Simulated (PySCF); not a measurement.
# C3H6BFSi: core binding energies at several levels of theory, part 2 of 4

PySCF 2.14.0. Atoms count from 0. The steps go on from the part before.

## (5) X-ray photoelectron lines: PBE0, X2C

Job settings and geometry (Å):

```
{"job": {"kind": "xps", "xc": "PBE0"}, "charge": 0, "multiplicity": 1}
F     -0.484565    -2.073690     1.914291
Si    -0.178027    -1.383441     0.467519
C      1.463761    -0.493356     0.446853
C      1.300669     0.749077    -0.077761
B     -0.151931     1.042607    -0.569474
C     -1.233631     0.113151     0.088523
H     -0.276947    -2.481370    -0.534643
H      2.443458    -0.875143     0.760215
H      2.158113     1.418357    -0.219427
H     -0.395682     1.840826    -1.445751
H     -1.462950     0.541062     1.084408
H     -2.179014    -0.021140    -0.452581
```

Level: delta-SCF UKS PBE0, pcX-2 on the ionised atom, pcseg-1 elsewhere, spin-free X2C.

Output:

```text
ground state, core basis on atom 0 (F), 149 functions
  cycle   1  E = -532.38408415  |g| = 6.27e-01
  cycle   2  E = -532.31500078  |g| = 9.42e-01
  cycle   3  E = -532.45685554  |g| = 8.90e-02
  cycle   4  E = -532.45840277  |g| = 3.15e-02
  cycle   5  E = -532.45863827  |g| = 6.54e-03
  cycle   6  E = -532.45864882  |g| = 3.02e-03
  cycle   7  E = -532.45864928  |g| = 5.50e-04
  cycle   8  E = -532.45864970  |g| = 1.21e-04
  E(ground) = -532.45861200 Eh
hole in F 1s of atom 0
  cycle   1  E = -506.15352767  |g| = 2.60e+00
  cycle   2  E = -506.27030258  |g| = 1.99e+00
  cycle   3  E = -507.03769250  |g| = 2.61e-01
  cycle   4  E = -507.04303555  |g| = 1.85e-01
  cycle   5  E = -507.06306580  |g| = 3.34e-02
  cycle   6  E = -507.06358853  |g| = 1.16e-02
  cycle   7  E = -507.06366126  |g| = 1.74e-03
  cycle   8  E = -507.06366302  |g| = 5.09e-04
  cycle   9  E = -507.06366292  |g| = 1.24e-04
  E(ion) = -507.06357429 Eh   <S^2> = 0.7551   hole on atom = 1.000   binding energy = 691.034 eV
ground state, core basis on atom 1 (Si), 160 functions
  cycle   1  E = -532.48138183  |g| = 2.24e-01
  cycle   2  E = -532.48025406  |g| = 1.22e-01
  cycle   3  E = -532.48116812  |g| = 9.27e-02
  cycle   4  E = -532.48255885  |g| = 8.40e-03
  cycle   5  E = -532.48257029  |g| = 2.78e-03
  cycle   6  E = -532.48257207  |g| = 3.97e-04
  E(ground) = -532.48290836 Eh
hole in Si 1s of atom 1
  cycle   1  E = -463.59440372  |g| = 4.39e+00
  cycle   2  E = -463.86842900  |g| = 1.98e+00
  cycle   3  E = -464.36528986  |g| = 7.53e-01
  cycle   4  E = -464.61284954  |g| = 3.32e-01
  cycle   5  E = -464.65865561  |g| = 1.21e-01
  cycle   6  E = -464.66592396  |g| = 2.05e-02
  cycle   7  E = -464.66610540  |g| = 8.93e-03
  cycle   8  E = -464.66614306  |g| = 2.42e-03
  cycle   9  E = -464.66614509  |g| = 5.20e-04
  cycle  10  E = -464.66614488  |g| = 1.43e-04
  E(ion) = -464.66644836 Eh   <S^2> = 0.7518   hole on atom = 1.000   binding energy = 1845.380 eV
hole in Si 2p of atom 1
  cycle   1  E = -528.20762965  |g| = 1.23e+00
  cycle   2  E = -528.14802394  |g| = 1.03e+00
  cycle   3  E = -528.48273209  |g| = 3.03e-01
  cycle   4  E = -528.52486104  |g| = 1.14e-01
  cycle   5  E = -528.53021048  |g| = 4.13e-02
  cycle   6  E = -528.53106150  |g| = 1.12e-02
  cycle   7  E = -528.53112512  |g| = 1.79e-03
  cycle   8  E = -528.53112552  |g| = 1.01e-03
  cycle   9  E = -528.53112586  |g| = 2.10e-04
  E(ion) = -528.53143392 Eh   <S^2> = 0.7519   hole on atom = 1.002   binding energy = 107.525 eV
  2p3/2 = 107.264 eV   2p1/2 = 107.884 eV
ground state, core basis on atom 2 (C), 149 functions
  cycle   1  E = -532.40821682  |g| = 6.15e-02
  cycle   2  E = -532.40810357  |g| = 3.25e-02
  cycle   3  E = -532.40813955  |g| = 3.05e-02
  cycle   4  E = -532.40835736  |g| = 4.29e-03
  cycle   5  E = -532.40835935  |g| = 8.32e-04
  cycle   6  E = -532.40836088  |g| = 1.46e-04
  E(ground) = -532.40839041 Eh
hole in C 1s of atom 2
  cycle   1  E = -521.16576472  |g| = 1.52e+00
  cycle   2  E = -520.42833241  |g| = 1.84e+00
  cycle   3  E = -521.68749813  |g| = 3.55e-01
  cycle   4  E = -521.73528537  |g| = 1.66e-01
  cycle   5  E = -521.74785217  |g| = 3.91e-02
  cycle   6  E = -521.74864059  |g| = 1.06e-02
  cycle   7  E = -521.74873040  |g| = 5.62e-03
  cycle   8  E = -521.74879910  |g| = 2.95e-03
  cycle   9  E = -521.74883411  |g| = 1.91e-03
  cycle  10  E = -521.74884429  |g| = 1.09e-03
  cycle  11  E = -521.74884549  |g| = 2.39e-04
  E(ion) = -521.74887776 Eh   <S^2> = 0.7902   hole on atom = 1.000   binding energy = 290.060 eV
ground state, core basis on atom 3 (C), 149 functions
  cycle   1  E = -532.40727443  |g| = 6.04e-02
  cycle   2  E = -532.40706637  |g| = 3.45e-02
  cycle   3  E = -532.40706847  |g| = 3.39e-02
  cycle   4  E = -532.40737758  |g| = 1.02e-03
  cycle   5  E = -532.40737660  |g| = 1.48e-04
  E(ground) = -532.40741661 Eh
hole in C 1s of atom 3
  cycle   1  E = -521.17629402  |g| = 1.52e+00
  cycle   2  E = -520.51556540  |g| = 1.78e+00
  cycle   3  E = -521.69678969  |g| = 3.32e-01
  cycle   4  E = -521.74174350  |g| = 1.32e-01
  cycle   5  E = -521.74955468  |g| = 3.57e-02
  cycle   6  E = -521.75026316  |g| = 8.24e-03
  cycle   7  E = -521.75032937  |g| = 4.72e-03
  cycle   8  E = -521.75037442  |g| = 2.43e-03
  cycle   9  E = -521.75039776  |g| = 1.43e-03
  cycle  10  E = -521.75040240  |g| = 6.55e-04
  cycle  11  E = -521.75040219  |g| = 2.44e-04
  E(ion) = -521.75039336 Eh   <S^2> = 0.7826   hole on atom = 1.000   binding energy = 289.992 eV
ground state, core basis on atom 4 (B), 149 functions
  cycle   1  E = -532.40037167  |g| = 4.64e-02
  cycle   2  E = -532.40036365  |g| = 1.61e-02
  cycle   3  E = -532.40038031  |g| = 1.42e-02
  cycle   4  E = -532.40043260  |g| = 2.72e-03
  cycle   5  E = -532.40043406  |g| = 4.06e-04
  E(ground) = -532.40034426 Eh
hole in B 1s of atom 4
  cycle   1  E = -524.79468909  |g| = 1.17e+00
  cycle   2  E = -523.39667532  |g| = 1.79e+00
  cycle   3  E = -525.08815205  |g| = 4.42e-01
  cycle   4  E = -525.19370820  |g| = 2.20e-01
  cycle   5  E = -525.21460617  |g| = 8.10e-02
  cycle   6  E = -525.21815148  |g| = 2.14e-02
  cycle   7  E = -525.21846029  |g| = 9.30e-03
  cycle   8  E = -525.21855484  |g| = 5.32e-03
  cycle   9  E = -525.21862670  |g| = 2.75e-03
  cycle  10  E = -525.21867194  |g| = 1.70e-03
  cycle  11  E = -525.21868532  |g| = 6.51e-04
  cycle  12  E = -525.21868608  |g| = 3.37e-04
  E(ion) = -525.21861698 Eh   <S^2> = 0.8104   hole on atom = 1.000   binding energy = 195.425 eV
ground state, core basis on atom 5 (C), 149 functions
  cycle   1  E = -532.40687736  |g| = 5.74e-02
  cycle   2  E = -532.40687490  |g| = 1.10e-02
  cycle   3  E = -532.40686338  |g| = 1.29e-02
  cycle   4  E = -532.40690490  |g| = 1.08e-03
  cycle   5  E = -532.40690471  |g| = 2.17e-04
  E(ground) = -532.40686508 Eh
hole in C 1s of atom 5
  cycle   1  E = -521.19815633  |g| = 1.52e+00
  cycle   2  E = -520.80878410  |g| = 1.61e+00
  cycle   3  E = -521.73169832  |g| = 2.72e-01
  cycle   4  E = -521.75560115  |g| = 1.33e-01
  cycle   5  E = -521.76387271  |g| = 3.27e-02
  cycle   6  E = -521.76432801  |g| = 1.27e-02
  cycle   7  E = -521.76441262  |g| = 2.52e-03
  cycle   8  E = -521.76441644  |g| = 1.71e-03
  cycle   9  E = -521.76441764  |g| = 5.42e-04
  cycle  10  E = -521.76441897  |g| = 1.13e-04
  E(ion) = -521.76441794 Eh   <S^2> = 0.7624   hole on atom = 1.000   binding energy = 289.596 eV
```

It took 58 s on 1 thread of Arm Neoverse V1, shared host; peak memory 0.61 GiB.

Binding energies by hole, beside the orbital energy of the ground state; the difference holds orbital relaxation and, for a density functional, its self-interaction error:

```
       hole  stands for                                        environment  ΔSCF (eV; 2p as the shell's mean)  −ε (eV)   ⟨S²⟩
  F1s on F0          F0                              fluorine bonded to Si                             691.03    674.0  0.755
Si1s on Si1         Si1  silicon bonded to 2 C, F, H, in a 5-membered ring                            1845.38   1807.5  0.752
Si2p on Si1         Si1  silicon bonded to 2 C, F, H, in a 5-membered ring                             107.47    100.3  0.752
  C1s on C2          C2                                          alkene CH                             290.06    278.9  0.790
  C1s on C3          C3                                          alkene CH                             289.99    278.6  0.783
  B1s on B4          B4       boron bonded to 2 C, H, in a 5-membered ring                             195.42    184.9  0.810
  C1s on C5          C5                         sp3 CH2 bonded to B and Si                             289.60    278.0  0.762
```

With the spin-orbit splitting: Si1 2p3/2 107.26, 2p1/2 107.88 eV. The table gives each 2p level as the mean over the whole 2p shell (two parts 2p3/2, one part 2p1/2), which differs a little from the single hole in the log.

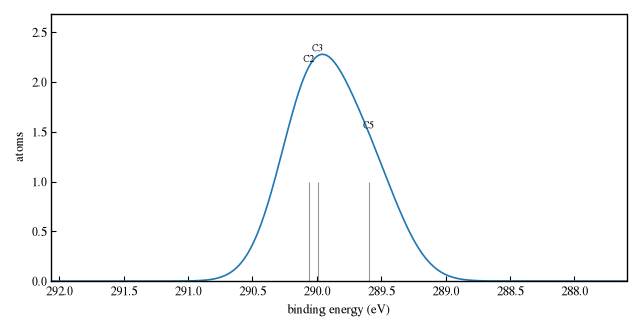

The C1s photoelectron lines, weighted by the number of atoms. Lines are broadened to a width of 0.60 eV (Gaussian).

## (6) Core-electron binding energies: PBE, X2C

Settings changed since step 5:

```diff
@@ -1,2 +1,2 @@
-{"job": {"kind": "xps", "xc": "PBE0"}, "charge": 0, "multiplicity": 1}
+{"job": {"kind": "xps", "xc": "PBE"}, "charge": 0, "multiplicity": 1}
 F     -0.484565    -2.073690     1.914291
```

Method: delta-SCF UKS PBE, pcX-2 on the ionised atom, pcseg-1 elsewhere, spin-free X2C.

Output:

```text
ground state, core basis on atom 0 (F), 149 functions
  cycle   1  E = -532.29204372  |g| = 7.56e-01
  cycle   2  E = -532.01253811  |g| = 1.47e+00
  cycle   3  E = -532.40248994  |g| = 2.00e-01
  cycle   4  E = -532.41058063  |g| = 5.85e-02
  cycle   5  E = -532.41122349  |g| = 2.86e-02
  cycle   6  E = -532.41143196  |g| = 1.02e-02
  cycle   7  E = -532.41146404  |g| = 1.93e-03
  cycle   8  E = -532.41146477  |g| = 4.61e-04
  E(ground) = -532.41139044 Eh
hole in F 1s of atom 0
  cycle   1  E = -506.11005851  |g| = 2.62e+00
  cycle   2  E = -505.67852410  |g| = 2.41e+00
  cycle   3  E = -506.87467887  |g| = 5.21e-01
  cycle   4  E = -506.82118627  |g| = 5.54e-01
  cycle   5  E = -507.01593510  |g| = 1.30e-01
  cycle   6  E = -507.02383973  |g| = 5.20e-02
  cycle   7  E = -507.02533898  |g| = 1.08e-02
  cycle   8  E = -507.02540874  |g| = 2.13e-03
  cycle   9  E = -507.02541194  |g| = 6.45e-04
  cycle  10  E = -507.02541151  |g| = 2.12e-04
  E(ion) = -507.02528847 Eh   <S^2> = 0.7541   hole on atom = 1.000   binding energy = 690.791 eV
ground state, core basis on atom 1 (Si), 160 functions
  cycle   1  E = -532.43491980  |g| = 2.80e-01
  cycle   2  E = -532.43197938  |g| = 1.61e-01
  cycle   3  E = -532.43041529  |g| = 1.82e-01
  cycle   4  E = -532.43599399  |g| = 2.76e-02
  cycle   5  E = -532.43612582  |g| = 1.32e-02
  cycle   6  E = -532.43617213  |g| = 1.76e-03
  cycle   7  E = -532.43617373  |g| = 3.39e-04
  E(ground) = -532.43659632 Eh
hole in Si 1s of atom 1
  cycle   1  E = -463.58321604  |g| = 4.42e+00
  cycle   2  E = -462.96208446  |g| = 2.58e+00
  cycle   3  E = -463.54132757  |g| = 1.31e+00
  cycle   4  E = -464.43065189  |g| = 6.29e-01
  cycle   5  E = -464.57322023  |g| = 4.07e-01
  cycle   6  E = -464.66079851  |g| = 8.69e-02
  cycle   7  E = -464.66391548  |g| = 4.50e-02
  cycle   8  E = -464.66489553  |g| = 1.43e-02
  cycle   9  E = -464.66499093  |g| = 4.01e-03
  cycle  10  E = -464.66499703  |g| = 1.35e-03
  cycle  11  E = -464.66499899  |g| = 3.14e-04
  E(ion) = -464.66538674 Eh   <S^2> = 0.7514   hole on atom = 1.000   binding energy = 1844.149 eV
hole in Si 2p of atom 1
  cycle   1  E = -528.17184010  |g| = 1.24e+00
  cycle   2  E = -527.61989994  |g| = 1.47e+00
  cycle   3  E = -528.34003112  |g| = 5.09e-01
  cycle   4  E = -528.45575126  |g| = 2.77e-01
  cycle   5  E = -528.49127519  |g| = 1.18e-01
  cycle   6  E = -528.49820305  |g| = 3.69e-02
  cycle   7  E = -528.49893444  |g| = 6.21e-03
  cycle   8  E = -528.49894516  |g| = 3.94e-03
  cycle   9  E = -528.49895114  |g| = 8.92e-04
  cycle  10  E = -528.49895167  |g| = 3.43e-04
  E(ion) = -528.49934575 Eh   <S^2> = 0.7513   hole on atom = 1.002   binding energy = 107.138 eV
  2p3/2 = 106.865 eV   2p1/2 = 107.493 eV
ground state, core basis on atom 2 (C), 149 functions
  cycle   1  E = -532.36131682  |g| = 7.77e-02
  cycle   2  E = -532.36054724  |g| = 6.31e-02
  cycle   3  E = -532.36045081  |g| = 6.54e-02
  cycle   4  E = -532.36151534  |g| = 1.64e-02
  cycle   5  E = -532.36158173  |g| = 3.51e-03
  cycle   6  E = -532.36158573  |g| = 4.80e-04
  E(ground) = -532.36155289 Eh
hole in C 1s of atom 2
  cycle   1  E = -521.13286639  |g| = 1.53e+00
  cycle   2  E = -519.05147580  |g| = 2.41e+00
  cycle   3  E = -521.50543154  |g| = 6.15e-01
  cycle   4  E = -521.59097544  |g| = 4.97e-01
  cycle   5  E = -521.69838718  |g| = 1.83e-01
  cycle   6  E = -521.71463108  |g| = 5.71e-02
  cycle   7  E = -521.71648120  |g| = 1.38e-02
  cycle   8  E = -521.71656468  |g| = 5.47e-03
  cycle   9  E = -521.71657851  |g| = 1.80e-03
  cycle  10  E = -521.71658131  |g| = 1.18e-03
  cycle  11  E = -521.71658240  |g| = 3.64e-04
  E(ion) = -521.71657994 Eh   <S^2> = 0.7747   hole on atom = 1.000   binding energy = 289.664 eV
ground state, core basis on atom 3 (C), 149 functions
  cycle   1  E = -532.36065426  |g| = 7.51e-02
  cycle   2  E = -532.35969267  |g| = 6.36e-02
  cycle   3  E = -532.35932612  |g| = 7.19e-02
  cycle   4  E = -532.36079953  |g| = 4.92e-03
  cycle   5  E = -532.36080563  |g| = 9.36e-04
  cycle   6  E = -532.36080423  |g| = 2.98e-04
  E(ground) = -532.36078592 Eh
hole in C 1s of atom 3
  cycle   1  E = -521.14302178  |g| = 1.53e+00
  cycle   2  E = -518.96350276  |g| = 2.42e+00
  cycle   3  E = -521.44123339  |g| = 7.12e-01
  cycle   4  E = -521.57742199  |g| = 5.58e-01
  cycle   5  E = -521.69982747  |g| = 1.85e-01
  cycle   6  E = -521.71640192  |g| = 5.26e-02
  cycle   7  E = -521.71788465  |g| = 1.48e-02
  cycle   8  E = -521.71795562  |g| = 7.08e-03
  cycle   9  E = -521.71798073  |g| = 1.89e-03
  cycle  10  E = -521.71798202  |g| = 7.56e-04
  cycle  11  E = -521.71798310  |g| = 3.06e-04
  E(ion) = -521.71791616 Eh   <S^2> = 0.7710   hole on atom = 1.000   binding energy = 289.607 eV
ground state, core basis on atom 4 (B), 149 functions
  cycle   1  E = -532.35427515  |g| = 5.66e-02
  cycle   2  E = -532.35420633  |g| = 2.20e-02
  cycle   3  E = -532.35412810  |g| = 2.77e-02
  cycle   4  E = -532.35431994  |g| = 7.77e-03
  cycle   5  E = -532.35433963  |g| = 1.32e-03
  cycle   6  E = -532.35433899  |g| = 2.70e-04
  E(ground) = -532.35415532 Eh
hole in B 1s of atom 4
  cycle   1  E = -524.76100178  |g| = 1.18e+00
  cycle   2  E = -522.09576625  |g| = 2.31e+00
  cycle   3  E = -524.92719505  |g| = 7.18e-01
  cycle   4  E = -525.13407293  |g| = 3.62e-01
  cycle   5  E = -525.16528741  |g| = 2.04e-01
  cycle   6  E = -525.18915548  |g| = 5.94e-02
  cycle   7  E = -525.19088284  |g| = 2.86e-02
  cycle   8  E = -525.19136722  |g| = 9.71e-03
  cycle   9  E = -525.19142368  |g| = 2.58e-03
  cycle  10  E = -525.19143015  |g| = 1.55e-03
  cycle  11  E = -525.19143281  |g| = 9.35e-04
  cycle  12  E = -525.19143322  |g| = 4.18e-04
  E(ion) = -525.19128445 Eh   <S^2> = 0.8018   hole on atom = 1.000   binding energy = 194.912 eV
ground state, core basis on atom 5 (C), 149 functions
  cycle   1  E = -532.36033916  |g| = 7.16e-02
  cycle   2  E = -532.36027912  |g| = 1.97e-02
  cycle   3  E = -532.36014663  |g| = 3.05e-02
  cycle   4  E = -532.36037334  |g| = 3.05e-03
  cycle   5  E = -532.36037632  |g| = 6.23e-04
  cycle   6  E = -532.36037639  |g| = 2.76e-04
  E(ground) = -532.36025975 Eh
hole in C 1s of atom 5
  cycle   1  E = -521.16228561  |g| = 1.53e+00
  cycle   2  E = -520.11724119  |g| = 2.06e+00
  cycle   3  E = -521.64094093  |g| = 4.27e-01
  cycle   4  E = -521.63995969  |g| = 3.96e-01
  cycle   5  E = -521.72564979  |g| = 9.75e-02
  cycle   6  E = -521.72981979  |g| = 5.16e-02
  cycle   7  E = -521.73108584  |g| = 7.71e-03
  cycle   8  E = -521.73110102  |g| = 4.75e-03
  cycle   9  E = -521.73111132  |g| = 7.34e-04
  cycle  10  E = -521.73111203  |g| = 2.04e-04
  E(ion) = -521.73104345 Eh   <S^2> = 0.7602   hole on atom = 1.000   binding energy = 289.236 eV
```

Run time: 30 s. Hardware: 1 thread of Arm Neoverse V1, shared host; peak memory 0.51 GiB.

Binding energies by hole, beside the orbital energy of the ground state; the difference holds orbital relaxation and, for a density functional, its self-interaction error:

```
       hole  stands for                                        environment  ΔSCF (eV; 2p as the shell's mean)  −ε (eV)   ⟨S²⟩
  F1s on F0          F0                              fluorine bonded to Si                             690.79    660.0  0.754
Si1s on Si1         Si1  silicon bonded to 2 C, F, H, in a 5-membered ring                            1844.15   1784.3  0.751
Si2p on Si1         Si1  silicon bonded to 2 C, F, H, in a 5-membered ring                             107.07     94.7  0.751
  C1s on C2          C2                                          alkene CH                             289.66    269.7  0.775
  C1s on C3          C3                                          alkene CH                             289.61    269.4  0.771
  B1s on B4          B4       boron bonded to 2 C, H, in a 5-membered ring                             194.91    177.3  0.802
  C1s on C5          C5                         sp3 CH2 bonded to B and Si                             289.24    268.8  0.760
```

With the spin-orbit splitting: Si1 2p3/2 106.86, 2p1/2 107.49 eV. The table gives each 2p level as the mean over the whole 2p shell (two parts 2p3/2, one part 2p1/2), which differs a little from the single hole in the log.

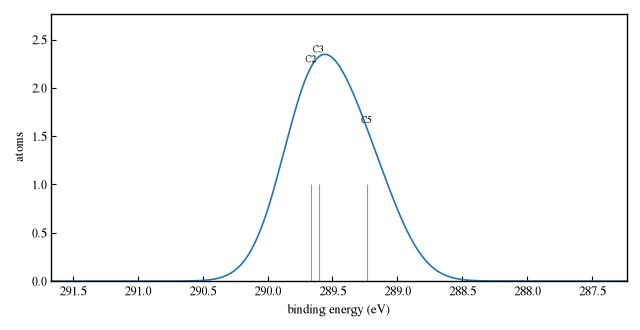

The C1s photoelectron lines, weighted by the number of atoms. Lines are broadened to a width of 0.60 eV (Gaussian).

[end of part 2 of 4]
